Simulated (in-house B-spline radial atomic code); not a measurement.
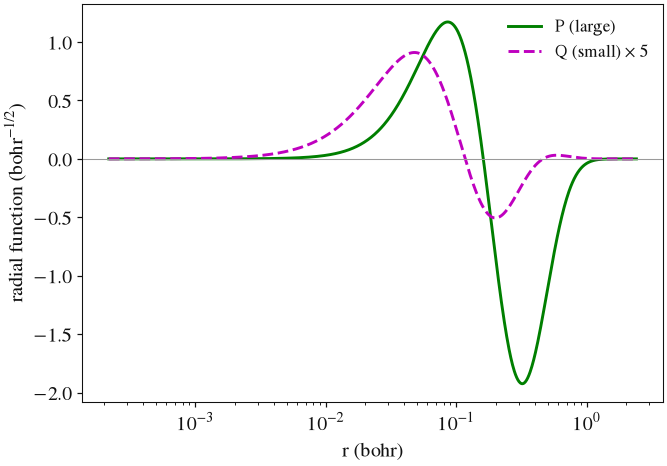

System: the uranium ion U²⁸⁺, configuration [Kr] 4d9 4f14 5s2 5p3 (4d3/2: 3, 4d5/2: 6, 5p1/2: 1, 5p3/2: 2). Computed with an in-house B-spline radial code: Dirac-Hartree-Fock, average of configuration, Fermi nucleus, basis-set limit.

The plot shows the large and small radial components of one occupied spinor.

> Which spinor (n, l, j) is it?

It is 4d3/2. The spinor has κ = 2: the large component has l = 2 and 1 radial node (r = 0.161 bohr), the small one has l = 1. The small component carries 0.30 % of the norm; ⟨r⟩ = 0.344 bohr and the eigenvalue is −1546 eV. The nodes of P give n − l − 1 and its extent picks the shell; Q has as many nodes as P for κ < 0 and one more for κ > 0.

The calculation behind this took 1.4 s on one thread (processor not recorded).
